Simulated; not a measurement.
# NbH8: single-point calculation

- system: NbH8 (9 atoms in the cell)
- method: DFT PBE, scalar-relativistic, plane waves, PAW, spin-polarised

The structure was made by a generator, so it may or may not be a known phase.

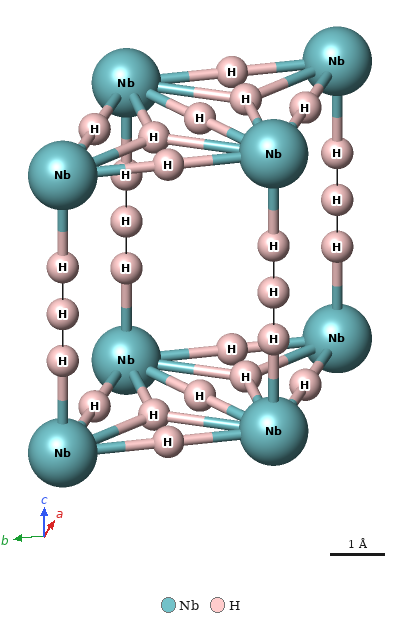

*The structure (ball-and-stick view of the cell of the calculation, seen at an oblique angle). An atom can appear more than once, as a periodic image.*

Input:
```yaml
crystal:
  lattice:
    - [4.0202937563, 0.0, 0.0]
    - [-2.0101468782, 3.4816765237, 0.0]
    - [0.0, 0.0, 5.7656088029]
  atoms:
    - { symbol: Nb, position: [0.0, 0.0, 0.0], spin: 1.0 }
    - { symbol: H, position: [0.3333333333, 0.6666666667, 0.0] }
    - { symbol: H, position: [0.6666666667, 0.3333333333, 0.0] }
    - { symbol: H, position: [0.5, 0.0, 0.0] }
    - { symbol: H, position: [0.0, 0.5, 0.0] }
    - { symbol: H, position: [0.5, 0.5, 0.0] }
    - { symbol: H, position: [0.0, 0.0, 0.5] }
    - { symbol: H, position: [0.0, 0.0, 0.6689544349] }
    - { symbol: H, position: [0.0, 0.0, 0.3310455651] }
basis:
  ecutwfc: 420
kpoints:
  mp_grid: { grid: [6, 6, 4] }
hamiltonian:
  xc: pbe
scf:
  occupations: { method: gaussian, width: 0.1 }
  lower_state_search: "off"
output:
  forces: true
  stress: true
  eigenvalues: true
  populations: true
magnetization:
  spin_polarized: true
```

Run as:
```bash
dft run input.yaml --threads 1 --pin off --max-ram 2560MiB --backend cpu --events-out ev --progress --plain --runs-dir out
```

The program's output:
```
Engine: dft, x86_64-unknown-linux-gnu
Pseudopotentials: kind: paw
Pseudopotential: Nb, paw, valence charge 13, recommended cutoff 420 eV (normal), Nb.paw
Pseudopotential: H, paw, valence charge 1, recommended cutoff 420 eV (normal), H.paw
Functional definition: PBE
  parameter kappa = 0.804
  parameter beta = 0.06672455060314922
  exchange = pbe_x(kappa = kappa, mu = beta*pi^2/3)
  correlation = pbe_c(beta = beta)
Crystal: 9 atoms, lattice volume = 80.703 Å³
Basis set: ecut = 420 eV, 1579 PW (Γ), exchange–correlation on 54×54×80 points (8 copies of the dense FFT grid, shifted against one another)
Bands: 20, of which v1, the nominal top of the filled ones, is band 11 counted from 1 (10 counted from 0)
Symmetry: 24 space group operations
Space group: P6/mmm (ITA 191), of the structure as read, at distance tolerance 4.3e-5 Å
Magnetic group: BNS 191.233 (UNI 1463), of the structure as read, at distance tolerance 4.3e-5 Å
k-points: 21 of 144
Non-local potential: Nb, projectors of the file, l = 0: 3, l = 1: 2, l = 2: 2, l = 3: 1
Non-local potential: H, projectors of the file, l = 0: 2, l = 1: 1
PAW form: soft (Blöchl's): semilocal exchange-correlation on the pseudo side does not see the compensation charge
PAW one-centre angular grid: Nb, 590 points (default); XC on 64 Gauss nodes
PAW one-centre angular grid: H, 110 points (default); XC on 64 Gauss nodes
Initial density: superposition of atomic densities (chi_scale 0.1, normalization cell, long waves kept (reshape's long-wave potential 0.03 eV rms))
Starting moments: Σ|m| = 1 μB on 1 of 9 sites
Initial wavefunctions: pseudopotential atomic-orbital guess
Functional: x = pbe(κ = 0.804, μ = 0.2195149727645171), c = pbe(β = 0.06672455060314922)
SCF iter   1: F=—  HF=-4675.560667 eV  |F-HF|=—  |Δ(HF+E_count)|=         —  Δρ=5.33e-2 (↑5.33e-2 ↓3.77e-2)  dr2=7.61e0  dr2_m=2.10e-1  M=0.546 μB ∫|m|=0.559 μB  β_m=0.30  ethr=3.10e-3  ⟨swp⟩=6.0  Hψ=4564  notcnv=0  defer=11
preconditioner: auto → Kerker (q_TF=auto, 2.180 Å⁻¹)  [metal: Δε(μ)=0.012 eV  Ē_g=10.878 eV  σ=0.100 eV  W_gap=0.07  n_scr=22 (ndim 8)  ℏωp=14.9 eV  f_vac=0.069  D(μ)=4.73/eV (n_scr^D=40)]
spin=Collinear: Kerker preconditioning applied to the charge; magnetization (m = ρ↑ − ρ↓) channel mixes plain (no charge-response kernel on spin).
SCF iter   2: F=—  HF=-4674.305684 eV  |F-HF|=—  |Δ(HF+E_count)|=    1.25e0  Δρ=2.76e-2 (↑2.76e-2 ↓2.52e-2)  dr2=2.26e0  dr2_m=5.19e-2  M=0.805 μB ∫|m|=0.825 μB  β_m=0.30  ethr=3.10e-3  ⟨swp⟩=2.8  Hψ=1744  notcnv=0  defer=138
SCF iter   3: F=—  HF=-4673.699596 eV  |F-HF|=—  |Δ(HF+E_count)|=   6.06e-1  Δρ=1.18e-2 (↑8.50e-3 ↓1.18e-2)  dr2=3.33e-1  dr2_m=1.90e-2  M=0.960 μB ∫|m|=0.985 μB  β_m=0.30  ethr=3.10e-3  ⟨swp⟩=2.7  Hψ=1317  notcnv=0  defer=138
SCF iter   4: F=—  HF=-4673.640475 eV  |F-HF|=—  |Δ(HF+E_count)|=   5.91e-2  Δρ=6.44e-3 (↑5.60e-3 ↓6.44e-3)  dr2=1.66e-1  dr2_m=1.12e-2  M=0.994 μB ∫|m|=1.024 μB  β_m=1.00  ethr=1.59e-3  ⟨swp⟩=2.2  Hψ=1404  notcnv=0  defer=142
SCF iter   5: F=—  HF=-4673.638272 eV  |F-HF|=—  |Δ(HF+E_count)|=   2.20e-3  Δρ=2.95e-3 (↑2.95e-3 ↓2.49e-3)  dr2=3.52e-2  dr2_m=9.84e-4  M=1.054 μB ∫|m|=1.099 μB  β_m=1.00  ethr=7.90e-4  ⟨swp⟩=2.2  Hψ=1249  notcnv=0  defer=142
SCF iter   6: F=—  HF=-4673.644780 eV  |F-HF|=—  |Δ(HF+E_count)|=   6.51e-3  Δρ=2.01e-3 (↑2.01e-3 ↓1.72e-3)  dr2=1.55e-2  dr2_m=1.34e-3  M=1.126 μB ∫|m|=1.177 μB  β_m=1.00  ethr=1.68e-4  ⟨swp⟩=2.3  Hψ=1118  notcnv=0  defer=140
SCF iter   7: F=—  HF=-4673.652700 eV  |F-HF|=—  |Δ(HF+E_count)|=   7.92e-3  Δρ=2.02e-3 (↑2.02e-3 ↓1.41e-3)  dr2=3.72e-3  dr2_m=1.20e-3  M=1.188 μB ∫|m|=1.245 μB  β_m=1.00  ethr=7.37e-5  ⟨swp⟩=2.2  Hψ=1196  notcnv=0  defer=141
SCF iter   8: F=—  HF=-4673.657952 eV  |F-HF|=—  |Δ(HF+E_count)|=   5.25e-3  Δρ=1.94e-3 (↑1.94e-3 ↓1.40e-3)  dr2=2.04e-3  dr2_m=1.98e-3  M=1.284 μB ∫|m|=1.343 μB  β_m=1.00  ethr=1.77e-5  ⟨swp⟩=2.6  Hψ=1404  notcnv=0  defer=138
SCF iter   9: F=—  HF=-4673.661983 eV  |F-HF|=—  |Δ(HF+E_count)|=   4.03e-3  Δρ=1.86e-3 (↑1.86e-3 ↓1.71e-3)  dr2=2.62e-4  dr2_m=2.29e-3  M=1.386 μB ∫|m|=1.449 μB  β_m=1.00  ethr=9.70e-6  ⟨swp⟩=2.6  Hψ=1317  notcnv=0  defer=138
SCF iter  10: F=—  HF=-4673.667552 eV  |F-HF|=—  |Δ(HF+E_count)|=   5.57e-3  Δρ=2.17e-3 (↑2.17e-3 ↓1.86e-3)  dr2=1.75e-4  dr2_m=2.97e-3  M=1.504 μB ∫|m|=1.571 μB  β_m=1.00  ethr=1.25e-6  ⟨swp⟩=2.2  Hψ=1297  notcnv=0  defer=139
SCF iter  11: F=—  HF=-4673.674893 eV  |F-HF|=—  |Δ(HF+E_count)|=   7.34e-3  Δρ=2.77e-3 (↑2.77e-3 ↓2.08e-3)  dr2=8.71e-4  dr2_m=4.29e-3  M=1.648 μB ∫|m|=1.719 μB  β_m=1.00  ethr=8.32e-7  ⟨swp⟩=2.3  Hψ=1212  notcnv=0  defer=139
SCF iter  12: F=—  HF=-4673.685445 eV  |F-HF|=—  |Δ(HF+E_count)|=   1.06e-2  Δρ=3.74e-3 (↑3.74e-3 ↓2.22e-3)  dr2=5.48e-3  dr2_m=6.38e-3  M=1.825 μB ∫|m|=1.902 μB  β_m=1.00  ethr=8.32e-7  ⟨swp⟩=2.7  Hψ=1246  notcnv=0  defer=139
SCF iter  13: F=—  HF=-4673.699402 eV  |F-HF|=—  |Δ(HF+E_count)|=   1.40e-2  Δρ=4.47e-3 (↑4.47e-3 ↓2.48e-3)  dr2=1.39e-2  dr2_m=8.34e-3  M=2.032 μB ∫|m|=2.116 μB  β_m=1.00  ethr=8.32e-7  ⟨swp⟩=3.1  Hψ=1348  notcnv=0  defer=139
SCF iter  14: F=—  HF=-4673.719594 eV  |F-HF|=—  |Δ(HF+E_count)|=   2.02e-2  Δρ=5.86e-3 (↑5.86e-3 ↓2.42e-3)  dr2=3.82e-2  dr2_m=1.11e-2  M=2.259 μB ∫|m|=2.354 μB  β_m=1.00  ethr=8.32e-7  ⟨swp⟩=3.3  Hψ=1526  notcnv=0  defer=139
SCF iter  15: F=—  HF=-4673.736590 eV  |F-HF|=—  |Δ(HF+E_count)|=   1.70e-2  Δρ=4.62e-3 (↑4.62e-3 ↓1.58e-3)  dr2=4.72e-2  dr2_m=4.21e-3  M=2.379 μB ∫|m|=2.491 μB  β_m=0.30  ethr=8.32e-7  ⟨swp⟩=3.3  Hψ=1664  notcnv=0  defer=136
Mixer restart at iter 15: flushing history
spin-set hold released at iteration 15 (site moments' squared step at or under half its running peak, from the soft ceiling on): the magnetisation degrees of freedom join the quasi-Newton model from the next iteration; the mixer history was flushed
SCF iter  16: F=—  HF=-4673.734780 eV  |F-HF|=—  |Δ(HF+E_count)|=   1.81e-3  Δρ=3.07e-3 (↑3.07e-3 ↓1.24e-3)  dr2=2.25e-2  dr2_m=1.96e-3  M=2.382 μB ∫|m|=2.497 μB  β_m=0.59  ethr=8.32e-7  ⟨swp⟩=3.0  Hψ=1294  notcnv=0  defer=135
SCF iter  17: F=—  HF=-4673.734507 eV  |F-HF|=—  |Δ(HF+E_count)|=   2.73e-4  Δρ=5.72e-4 (↑5.72e-4 ↓5.67e-4)  dr2=2.44e-3  dr2_m=3.06e-5  M=2.387 μB ∫|m|=2.510 μB  β_m=0.80  ethr=8.32e-7  ⟨swp⟩=3.2  Hψ=1516  notcnv=0  defer=135
SCF iter  18: F=—  HF=-4673.734278 eV  |F-HF|=—  |Δ(HF+E_count)|=   2.29e-4  Δρ=2.00e-4 (↑1.93e-4 ↓2.00e-4)  dr2=5.14e-4  dr2_m=2.93e-6  M=2.388 μB ∫|m|=2.514 μB  β_m=0.90  ethr=8.32e-7  ⟨swp⟩=2.0  Hψ=1174  notcnv=0  defer=133
SCF iter  19: F=—  HF=-4673.734321 eV  |F-HF|=—  |Δ(HF+E_count)|=   4.28e-5  Δρ=9.03e-5 (↑8.01e-5 ↓9.03e-5)  dr2=8.34e-5  dr2_m=4.91e-7  M=2.388 μB ∫|m|=2.514 μB  β_m=0.95  ethr=8.32e-7  ⟨swp⟩=2.0  Hψ=994  notcnv=0  defer=133
SCF iter  20: F=—  HF=-4673.734291 eV  |F-HF|=—  |Δ(HF+E_count)|=   2.93e-5  Δρ=3.73e-5 (↑3.73e-5 ↓3.48e-5)  dr2=1.17e-5  dr2_m=2.57e-8  M=2.387 μB ∫|m|=2.513 μB  β_m=0.97  ethr=3.97e-7  ⟨swp⟩=2.2  Hψ=1021  notcnv=0  defer=130
SCF iter  21: F=—  HF=-4673.734302 eV  |F-HF|=—  |Δ(HF+E_count)|=   1.11e-5  Δρ=9.96e-6 (↑9.32e-6 ↓9.96e-6)  dr2=3.42e-7  dr2_m=1.19e-8  M=2.387 μB ∫|m|=2.513 μB  β_m=0.99  ethr=5.57e-8  ⟨swp⟩=2.0  Hψ=979  notcnv=0  defer=130
SCF iter  22: F=-4673.734304 eV  HF=-4673.734304 eV  |F-HF|=3.98e-8  |Δ(HF+E_count)|=   1.35e-6  Δρ=1.88e-6 (↑1.88e-6 ↓1.53e-6)  dr2=8.68e-9  dr2_m=2.83e-10  M=2.387 μB ∫|m|=2.513 μB  ethr=4.76e-10  ⟨swp⟩=9.4  Hψ=4411  notcnv=0
SCF 1 converged in 22 iterations: F = -4673.734304 eV  dr2 = 8.68e-9
  greatest PAW one-centre occupation: 0.998 electrons in one spin orbital (limit 2), on the Nb atom at site 0 (counted from 0), in its partial waves of l = 0
```

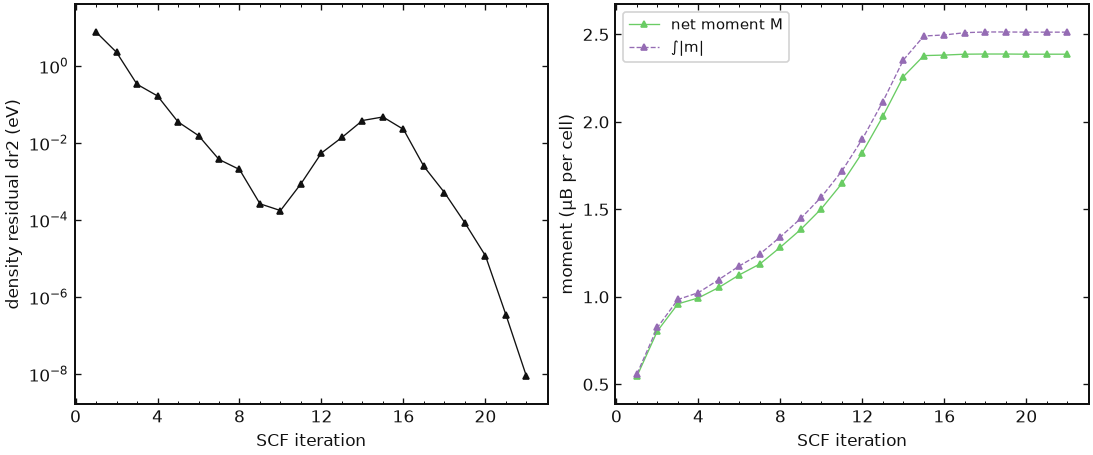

*Convergence of the self-consistent field: density residual dr2 and magnetic moment against the SCF iteration.*

The residual falls unevenly and jumps up by a factor of two or more 4 times on the way down. The net moment goes from 0.5 to 2.4 μB per cell.

```
SCF converged after 22 iterations
Magnetization: 2.3873 μB (11.6936 up, 9.3064 down)
Absolute magnetization: 2.5132 μB (∫|ρ↑−ρ↓|, with the PAW one-centre terms)
Spin contamination: 0.0122 ħ² per cell (⟨S²⟩ above its minimum at these occupations)
Per-site moments (μB) at R_I (Å): [(0.8569166767302158, 0.7873301800243957), (-0.0036949947601171438, 0.4787305220040587), (-0.0036949947601171477, 0.4787305220040586), (-0.009462168766516127, 0.4787305220040587), (-0.00946216876651611, 0.4787305220040586), (-0.009462168766516081, 0.47873052200405897), (-0.001682926050993541, 0.4018266355737293), (-0.005971016310853501, 0.4018266355737293), (-0.00597101631085351, 0.40182663557372944)]
Free energy (F): -4673.734304 eV
Harris-Foulkes:  -4673.734304 eV  (|F-HF|=3.98e-8)
Internal energy: -4673.729469 eV  (E = F + TS)
E sigma→0 (E₀):  -4673.731886 eV
Entropy (-TS):   -0.004835 eV (-0.537 meV/atom)
Fermi energy:    3.251347 eV
--- Per-component energies (eV) ---
  E_band       = -299.528563
  E_kinetic    = 504.048739
  E_local      = -1872.204592  (includes V_loc(G=0)·N_el)
  E_nonlocal   = 133.932539
  E_hartree    = 676.336911
  E_xc         = -246.650238
  E_vxc        = -304.913056  (∫ρ·V_xc dr)
  E_paw        = -3078.059070  (= ΣΔE_a)
  E_vpaw       = -113.056493  (= ΣTr[D̂ρ^β])
  E_aug_tail   = -0.009312  (compensation charges beyond the density's cutoff)
  E_ewald      = -791.124446
  E_smearing   = -0.004835  (= −TS)
  E_closure    = -0.000000  (closes the sum)
  Σ components = -4673.734304   (vs F -4673.734304, Δ=0.00e0)
--- Forces (eV/Å), atoms counted from 1 ---
  atom   1  Nb     0.00000000     0.00000000     0.00000000
  atom   2  H     -0.00000000     0.00000000    -0.00000000
  atom   3  H      0.00000000     0.00000000     0.00000000
  atom   4  H      0.00000000     0.00000000     0.00000000
  atom   5  H      0.00000000    -0.00000000     0.00000000
  atom   6  H      0.00000000    -0.00000000     0.00000000
  atom   7  H      0.00000000    -0.00000000     0.00000000
  atom   8  H      0.00000000    -0.00000000    -0.00551448
  atom   9  H     -0.00000000    -0.00000000     0.00551448
  max |Σ_I F_I| component: 5.87e-19 eV/Å
--- Stress (GPa, compression-positive) ---
        4.778399       0.000000       0.000000
        0.000000       4.778399       0.000000
        0.000000       0.000000       1.102396
  P = ⅓ Tr σ = 3.5531 GPa (35.531 kbar)
--- Band table (eV; the first three rows and the last of 42) ---
  k-point 0 ↑: bands = ["-52.4044", "-28.7052", "-28.7052", "-28.4328", "-9.6109", "-4.8196", "-2.1098", "-2.1098", "-0.2217", "0.9758", "3.1009", "3.1009", "4.2026", "7.6226", "8.9950", "9.5593", "9.5593", "10.5153", "10.5153", "12.1113"]
  k-point 1 ↑: bands = ["-52.4044", "-28.7052", "-28.7052", "-28.4332", "-9.6043", "-4.6229", "-2.1092", "-2.1092", "-0.2207", "-0.0194", "3.0835", "3.0835", "4.9373", "7.7640", "9.5603", "9.5603", "10.4280", "10.7317", "10.7317", "11.8347"]
  k-point 2 ↑: bands = ["-52.4044", "-28.7052", "-28.7052", "-28.4336", "-9.5979", "-4.3790", "-2.1083", "-2.1083", "-0.7992", "-0.2195", "3.0664", "3.0664", "5.1356", "8.8326", "9.5616", "9.5616", "10.9861", "10.9861", "10.9877", "12.8151"]
  k-point 20 ↓: bands = ["-51.2823", "-27.5792", "-27.5792", "-26.9641", "-6.4202", "-6.4202", "-4.0503", "-0.8412", "-0.0382", "3.6370", "3.6370", "4.9478", "4.9478", "8.6189", "9.3065", "9.3065", "10.3714", "10.3861", "10.3861", "12.3398"]
--- Löwdin populations: 9 sites ---
  site symbol       q [e]    m [muB]
     0     Nb     12.5982     2.4740
     1      H      0.8907    -0.0079
     2      H      0.8907    -0.0079
     3      H      1.0686    -0.0203
     4      H      1.0686    -0.0203
     5      H      1.0686    -0.0203
     6      H      0.8479    -0.0052
     7      H      1.1997    -0.0109
     8      H      1.1997    -0.0109
  spilling = 0.007977 (of n_electrons = 21.000000)
```

File populations.tsv:
```
# site	symbol	l	j	q_up	q_dn
# orbitals = lowdin
# n_electrons = 21.000000
# spilling = 0.007977
0	Nb	0_4S	-	0.974105	0.973854
0	Nb	0_5S	-	0.231667	0.158292
0	Nb	1_4P	-	2.990836	2.990869
0	Nb	2_4D	-	3.339501	0.939048
1	H	0_1S	-	0.441362	0.449305
2	H	0_1S	-	0.441362	0.449305
3	H	0_1S	-	0.524136	0.544418
4	H	0_1S	-	0.524136	0.544418
5	H	0_1S	-	0.524136	0.544418
6	H	0_1S	-	0.421328	0.426559
7	H	0_1S	-	0.594383	0.605330
8	H	0_1S	-	0.594383	0.605330
```

Results in brief:

| quantity | value |
| --- | --- |
| outcome | converged |
| space group (tolerance 0.01 Å) | P6/mmm (191) |
| electrons treated | 21 |
| free energy | −4673.7343 eV |
| Fermi energy | 3.251 eV |
| gap on the k-point mesh | none (metallic) |
| net moment of the cell | 2.39 μB |
| integrated absolute moment | 2.51 μB |
| pressure | 3.55 GPa |
| largest force (length of the vector) | 0.006 eV/Å |
| hardware | 1 thread of Intel Xeon @ 2.50GHz (Skylake/Cascade Lake), 189 GiB of memory available, shared host |
| wall time | 15 s |
| peak memory | 0.38 GiB |
